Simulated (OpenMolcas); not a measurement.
**OH− (hydroxide), step by step**

We compute a series of 9 runs (HF/3-21G, CASSCF(8,5)/3-21G, CASPT2(8,5)/3-21G, CASPT2[IPEA 0](8,5)/3-21G, SC-NEVPT2(8,5)/3-21G, PC-NEVPT2(8,5)/3-21G, MC-PDFT[tPBE](8,5)/3-21G, MRCI(8,5)/3-21G, and more) of OH− (hydroxide). 

Program for the calculation: OpenMolcas 26.06.

2 further runs of the same task are left out: 2 set aside as unsound or not needed.

### Step 1. Starting point

OH−: 2 atoms, total charge -1, spin state singlet. As SMILES, `[OH-]`. The O1–H2 distance was set to 1.445 Å, away from the relaxed value.

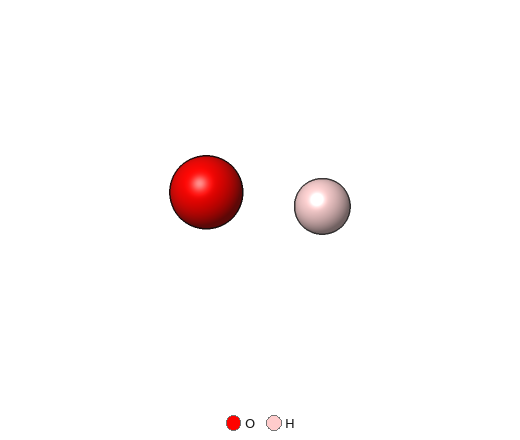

The structure, seen from a chosen angle (oxygen red, hydrogen pink).

### Step 2. The energy at HF/3-21G (run 1)

Contents of coord.xyz:

```xyz
2

O      0.823580    -0.263594     0.424990
H     -0.411800     0.131800    -0.212500
```

Contents of step1.input:

```
* HO Hartree-Fock
>>> EXPORT MOLCAS_PRINT=2

&GATEWAY
  BasLib
  $CurrDir
  Coord
  coord.xyz
  Basis
  3-21G
  Group
  NoSym

&SEWARD

&SCF
  Charge
  -1
  PrOrbitals
  1 1
```

The basis set 3-21G is read from a file made from the Basis Set Exchange's data (not shown).

The run is started by

```sh
$ export MOLCAS_MEM=1860
$ pymolcas step1.input > step1.log
```

Output (excerpt; [...] marks lines left out):

```text
--- Start Module: gateway ---
[...]
--- Stop Module: gateway /rc=_RC_ALL_IS_WELL_ ---
--- Start Module: seward ---
[...]
      Basis functions           11
--- Stop Module: seward /rc=_RC_ALL_IS_WELL_ ---
--- Start Module: scf ---
[...]
       Convergence after  12 Iterations
[...]
::    Total SCF energy                                -74.8258089728
[...]
      Total spin, S                                     0.0000000000
[...]
      Total electronic charge=   10.000000
      Total            charge=   -1.000000
[...]
      Dipole Moment (debye):
      Origin of the operator (angstrom)=    0.7504   -0.2402    0.3872
                   X=  1.2934E+00               Y= -4.1397E-01               Z=  6.6744E-01           Total=  1.5132E+00
      Center of Charge (angstrom)
[...]
--- Stop Module: scf /rc=_RC_ALL_IS_WELL_ ---
[...]
```

Run time: 1.6 s. Hardware: 1 thread of Arm Neoverse V1, shared host; peak memory 0.37 GiB.

### Step 3. A single-point energy at CASSCF(8,5)/3-21G (run 2)

coord.xyz is that of step 2.

Contents of step2.inp:

```
&GATEWAY
BasLib = $CurrDir
Coord = coord.xyz
Basis = 3-21G
Group = NoSym
&SEWARD
&RASSCF
FileOrb = $CurrDir/step1.ScfOrb
Spin = 1
Nactel = 8 0 0
Inactive = 1
Ras2 = 5
OrbListing = Nothing
OrbAppear = Compact
```

The basis set 3-21G is read from a file made from the Basis Set Exchange's data (not shown).

The run is started by

```sh
$ export MOLCAS_MEM=1860
$ pymolcas step2.inp > step2.log
```

Output (excerpt; [...] marks lines left out):

```text
--- Start Module: gateway ---
[...]
--- Stop Module: gateway /rc=_RC_ALL_IS_WELL_ ---
--- Start Module: seward ---
[...]
      Basis functions           11
--- Stop Module: seward /rc=_RC_ALL_IS_WELL_ ---
--- Start Module: rasscf ---
[...]
      Number of active orbitals                  5
[...]
      Spin quantum number                      0.0
[...]
      Active orbitals                            5
[...]
      Number of CSFs                            15
[...]
      Number of root(s) required                 1
[...]
      Convergence after  9 iterations
[...]
      printout of CI-coefficients larger than  0.05 for root  1
      energy=     -74.872021
      conf/sym  11111     Coeff  Weight
             1  22220  -0.97118 0.94319
            13  20222   0.23194 0.05380
      Natural orbitals and occupation numbers for root  1
      sym 1:   1.997816   1.892407   1.998077   1.998077   0.113623
      ************************************************************************************************************************
      *                                                    Final results                                                     *
[...]
::    RASSCF root number  1 Total energy:    -74.87202058
[...]
      Total electronic charge=   10.000000
      Total            charge=   -1.000000
[...]
      Dipole Moment (debye):
      Origin of the operator (angstrom)=    0.7504   -0.2402    0.3872
                   X=  7.8814E-01               Y= -2.5225E-01               Z=  4.0670E-01           Total=  9.2207E-01
      Center of Charge (angstrom)
[...]
--- Stop Module: rasscf /rc=_RC_ALL_IS_WELL_ ---
[...]
```

Wall time 1.6 s (1 thread of Arm Neoverse V1, shared host); peak memory 0.37 GiB.

Runs 3 to 8 aren't shown in full; the table further down has their settings and results.

### Step 4. A single-point energy at MRACPF(8,5)/3-21G (run 9)

coord.xyz is that of step 3.

Contents of step9.input:

```
&GATEWAY
BasLib=$CurrDir
Coord=coord.xyz
Basis=3-21G
Group=NoSym
&SEWARD
&RASSCF
FileOrb=$CurrDir/step2.RasOrb
Spin=1
Nactel=8 0 0
Inactive=1
Ras2=5
OrbListing=Nothing
OrbAppear=Compact
&MOTRA
LumOrb
Frozen=1
&GUGA
Electrons=8
Spin=1
Inactive=0
Active=5
CIAll=1
&MRCI
ACPF
```

The basis set 3-21G is read from a file made from the Basis Set Exchange's data (not shown).

The run is started by

```sh
$ export MOLCAS_MEM=1860
$ pymolcas step9.input > step9.log
```

Output (excerpt; [...] marks lines left out):

```text
--- Start Module: gateway ---
[...]
--- Stop Module: gateway /rc=_RC_ALL_IS_WELL_ ---
[...]
      Basis functions           11
[...]
      Number of active orbitals                  5
[...]
      Spin quantum number                      0.0
[...]
      Active orbitals                            5
[...]
      Number of CSFs                            15
[...]
      Number of root(s) required                 1
[...]
      Convergence after  4 iterations
[...]
      printout of CI-coefficients larger than  0.05 for root  1
      energy=     -74.872021
      conf/sym  11111     Coeff  Weight
             1  22220  -0.97118 0.94319
            13  20222   0.23194 0.05380
      Natural orbitals and occupation numbers for root  1
      sym 1:   1.997816   1.892407   1.998077   1.998077   0.113623
      ************************************************************************************************************************
      *                                                    Final results                                                     *
[...]
::    RASSCF root number  1 Total energy:    -74.87202058
[...]
      Dipole Moment (debye):
      Origin of the operator (angstrom)=    0.7504   -0.2402    0.3872
                   X=  7.8814E-01               Y= -2.5225E-01               Z=  4.0670E-01           Total=  9.2207E-01
      Center of Charge (angstrom)
[...]
      *** WARNING: Default frozen orbitals is overwritten by user input.
      *** Default values:   1
[...]
--- Start Module: guga ---
[...]
--- Stop Module: guga /rc=_RC_ALL_IS_WELL_ ---
--- Start Module: mrci ---
[...]
       USE THE DEFAULT ACPF G-VALUE GFAC=  0.25000000000000000
[...]
    MR ACPF CALCULATION.
[...]
            REFERENCE CI ENERGY:   -74.87202058
[...]
        ACPF CORRELATION ENERGY:    -0.08470285
                    ACPF ENERGY:   -74.95672344
[...]
      Total electronic charge=   10.000000
      Total            charge=   -1.000000
[...]
  ACPF State   1     Total energy:    -74.95672344
[...]
--- Stop Module: mrci /rc=_RC_ALL_IS_WELL_ ---
[...]
```

Wall time 1.8 s (1 thread of Arm Neoverse V1, shared host); peak memory 0.37 GiB.

### Step 5. Overview of the runs

| run | level | active rule | inactive | energy (Eh) | wall time |
| --- | --- | --- | --- | --- | --- |
| 1 | HF/3-21G | – | – | -74.825809 | 1.6 s |
| 2 | CASSCF(8,5)/3-21G | full valence | 1 | -74.872021 | 1.6 s |
| 3 | CASPT2(8,5)/3-21G | full valence | 1 | -74.952152 | 1.6 s |
| 4 | CASPT2[IPEA 0](8,5)/3-21G | full valence | 1 | -74.952727 | 1.7 s |
| 5 | SC-NEVPT2(8,5)/3-21G | full valence | 1 | -74.944423 | 1.7 s |
| 6 | PC-NEVPT2(8,5)/3-21G | full valence | 1 | -74.944836 | 1.8 s |
| 7 | MC-PDFT[tPBE](8,5)/3-21G | full valence | 1 | -75.118889 | 1.9 s |
| 8 | MRCI(8,5)/3-21G | full valence | 1 | -74.955498 | 1.8 s |
| 9 | MRACPF(8,5)/3-21G | full valence | 1 | -74.956723 | 1.8 s |

### Step 6. What came out

| quantity | value |
| --- | --- |
| run 9, MRACPF(8,5)/3-21G: total energy | -74.95672 Eh |

In words: Below the HF energy at the same shape and in the same basis (3-21G): CASSCF(8,5) -46.2 mEh; CASPT2(8,5) -126.3 mEh; CASPT2[IPEA 0](8,5) -126.9 mEh; SC-NEVPT2(8,5) -118.6 mEh; PC-NEVPT2(8,5) -119.0 mEh; MRCI(8,5) -129.7 mEh. Active-space methods hold only the correlation inside their space unless a perturbation or CI step follows. All runs together took 15 s, the longest 1.9 s.
